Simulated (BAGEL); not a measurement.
**HF/6-31G(d) (density fitting with qzvpp-jkfit, spherical functions) run of C2H3N (isocyanomethane)**

Aim: the vertical ionisation energy of C2H3N (isocyanomethane) at HF/6-31G* (density fitting with qzvpp-jkfit, spherical functions), from 2 runs. 

The calculation is run with BAGEL 1.2.2.

16 further runs of the same task are left out: 1 that didn't finish, 15 set aside as unsound or not needed.

## (1) The molecule

C2H3N has 6 atoms, charge 0, and is taken as a singlet. As SMILES, `[C-]#[N+]C`. The coordinates come from a GFN2-xTB relaxation.

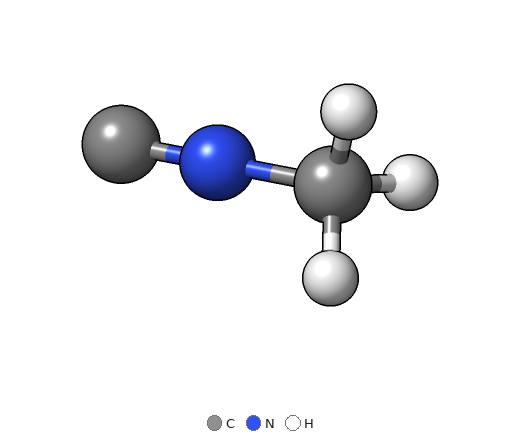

The structure, seen from a chosen angle (carbon grey, nitrogen blue, hydrogen white).

## (2) The energy at HF/6-31G(d) (density fitting with qzvpp-jkfit, spherical functions)

Input file calc.json:

```json
{ "bagel" : [

{
  "title" : "molecule",
  "basis" : "6-31gs.json",
  "df_basis" : "qzvpp-jkfit",
  "angstrom" : "true",
  "geometry" : [
    { "atom" : "C", "xyz" : [       0.795140,      -1.710370,       0.877810 ] },
    { "atom" : "N", "xyz" : [       0.349100,      -0.756470,       0.387710 ] },
    { "atom" : "C", "xyz" : [      -0.182290,       0.392490,      -0.201380 ] },
    { "atom" : "H", "xyz" : [      -1.130340,       0.148150,      -0.683830 ] },
    { "atom" : "H", "xyz" : [       0.517240,       0.775730,      -0.946310 ] },
    { "atom" : "H", "xyz" : [      -0.348860,       1.150470,       0.566000 ] }
  ]
},

{ "title" : "hf" },

{ "title" : "print", "file" : "orbitals.molden", "orbitals" : "true" }

]}
```

The basis set 6-31G* is read from a file made from the Basis Set Exchange's data (not shown).

Run with:

```bash
BAGEL_NUM_THREADS=1 BAGEL calc.json > calc.out
```

The log of the run:

```text
* using 1 threads per process

  ===============================================================
  ===============================================================

  *** Geometry ***

  { "atom" : "C", "xyz" : [      1.502597,     -3.232131,      1.658820 ] },
  { "atom" : "N", "xyz" : [      0.659703,     -1.429521,      0.732666 ] },
  { "atom" : "C", "xyz" : [     -0.344478,      0.741699,     -0.380553 ] },
  { "atom" : "H", "xyz" : [     -2.136033,      0.279963,     -1.292251 ] },
  { "atom" : "H", "xyz" : [      0.977442,      1.465917,     -1.788267 ] },
  { "atom" : "H", "xyz" : [     -0.659250,      2.174073,      1.069585 ] },

  Number of auxiliary basis functions:      281

  Since a DF basis is specified, we compute 2- and 3-index integrals:
    o Being stored without compression. Storage requirement is 0.005 GB

  Number of basis functions:       48
  Number of electrons      :       22

    * METHOD: MOLECULE                             0.06

  *** RHF ***

  === Nuclear Repulsion ===
    60.6462681906

      * DIIS with orbital gradients will be used.

  === RHF iteration (6-31gs.json) ===
      0       -131.80419693          0.02158847           0.01
      1       -131.86651125          0.01368462           0.01
      2       -131.89064107          0.00329008           0.01
      3       -131.89252913          0.00061195           0.01
      4       -131.89262283          0.00015335           0.01
      5       -131.89262905          0.00004414           0.01
      6       -131.89262954          0.00001404           0.01
      7       -131.89262959          0.00000202           0.01
      8       -131.89262959          0.00000097           0.01
      9       -131.89262959          0.00000025           0.01
     10       -131.89262959          0.00000004           0.01
     11       -131.89262959          0.00000001           0.01
    * SCF iteration converged.

    * Permanent dipole moment:
           (    0.507461,    -1.094411,     0.561405) a.u.

    * METHOD: HF                                   0.15

    * METHOD: PRINT                                0.01

  ===============================================================
```

Wall time 0.34 s (1 thread of Arm Neoverse V1, shared host).

## (3) The doublet cation

Input file job.json:

```json
{ "bagel": [

{
  "title": "molecule",
  "basis": "6-31gs.json",
  "df_basis": "qzvpp-jkfit",
  "angstrom": true,
  "geometry": [
    { "atom": "C", "xyz": [    0.795140,   -1.710370,    0.877810 ] },
    { "atom": "N", "xyz": [    0.349100,   -0.756470,    0.387710 ] },
    { "atom": "C", "xyz": [   -0.182290,    0.392490,   -0.201380 ] },
    { "atom": "H", "xyz": [   -1.130340,    0.148150,   -0.683830 ] },
    { "atom": "H", "xyz": [    0.517240,    0.775730,   -0.946310 ] },
    { "atom": "H", "xyz": [   -0.348860,    1.150470,    0.566000 ] }
  ]
},
{
  "title": "uhf",
  "charge": 1,
  "nopen": 1
},
{
  "title": "print",
  "file": "orbitals.molden",
  "orbitals": true
}

]}
```

The basis set 6-31G* is read from a file made from the Basis Set Exchange's data (not shown).

Run with:

```bash
BAGEL_NUM_THREADS=1 BAGEL job.json > job.out
```

The log of the run:

```text
* using 1 threads per process

  ===============================================================
  ===============================================================

  *** Geometry ***

  { "atom" : "C", "xyz" : [      1.502597,     -3.232131,      1.658820 ] },
  { "atom" : "N", "xyz" : [      0.659703,     -1.429521,      0.732666 ] },
  { "atom" : "C", "xyz" : [     -0.344478,      0.741699,     -0.380553 ] },
  { "atom" : "H", "xyz" : [     -2.136033,      0.279963,     -1.292251 ] },
  { "atom" : "H", "xyz" : [      0.977442,      1.465917,     -1.788267 ] },
  { "atom" : "H", "xyz" : [     -0.659250,      2.174073,      1.069585 ] },

  Number of auxiliary basis functions:      281

  Since a DF basis is specified, we compute 2- and 3-index integrals:
    o Being stored without compression. Storage requirement is 0.005 GB

  Number of basis functions:       48
  Number of electrons      :       22

    * METHOD: MOLECULE                             0.06

  *** Open-shell HF ***

  === Nuclear Repulsion ===
    60.6462681906

      * DIIS with orbital gradients will be used.

  === UHF iteration (6-31gs.json) ===
      0       -131.37679411          0.04641103           0.01
      1       -131.44778887          0.04119543           0.01
      2       -131.46598066          0.03743727           0.01
      3       -131.51311653          0.00347994           0.01
      4       -131.51714588          0.00148400           0.01
      5       -131.51926139          0.00083554           0.01
      6       -131.52176390          0.00052423           0.01
      7       -131.52489308          0.00044345           0.02
      8       -131.52674766          0.00033144           0.02
      9       -131.52793719          0.00011040           0.01
     10       -131.52793687          0.00011881           0.01
     11       -131.52794072          0.00003568           0.01
     12       -131.52794485          0.00000748           0.01
     13       -131.52794494          0.00000370           0.01
     14       -131.52794503          0.00000129           0.01
     15       -131.52794504          0.00000037           0.01
     16       -131.52794504          0.00000014           0.01
     17       -131.52794504          0.00000004           0.01
     18       -131.52794504          0.00000002           0.01
     19       -131.52794504          0.00000001           0.01
     20       -131.52794504          0.00000001           0.01
    * SCF iteration converged.

    * S^2 (UHF) is 1.1557

    * Permanent dipole moment:
           (   -0.194454,     0.414502,    -0.213078) a.u.

    * METHOD: UHF                                  0.35

    * METHOD: PRINT                                0.01

  ===============================================================
```

It took 0.54 s on 1 thread of Arm Neoverse V1, shared host.

## (4) What came out

Level: HF/6-31G* (density fitting with qzvpp-jkfit, spherical functions).

```
                                          quantity          value
                       singlet C2H3N: total energy  -131.89263 Eh
                      singlet C2H3N: dipole moment         3.38 D
                        singlet C2H3N: HOMO energy      -12.59 eV
                        singlet C2H3N: LUMO energy        5.60 eV
                      singlet C2H3N: HOMO–LUMO gap       18.20 eV
                      doublet cation: total energy  -131.52795 Eh
                              doublet cation: ⟨S²⟩          1.156
vertical ionisation energy (to the doublet cation)       9.924 eV
```

In words: Removing an electron at fixed nuclei costs 9.92 eV (957 kJ/mol). −ε(HOMO) before ionisation, 12.59 eV, is 2.67 eV above this ionisation energy. ⟨S²⟩ (doublet cation) is 1.16 where a pure doublet has 0.75: the reference is spin-contaminated.
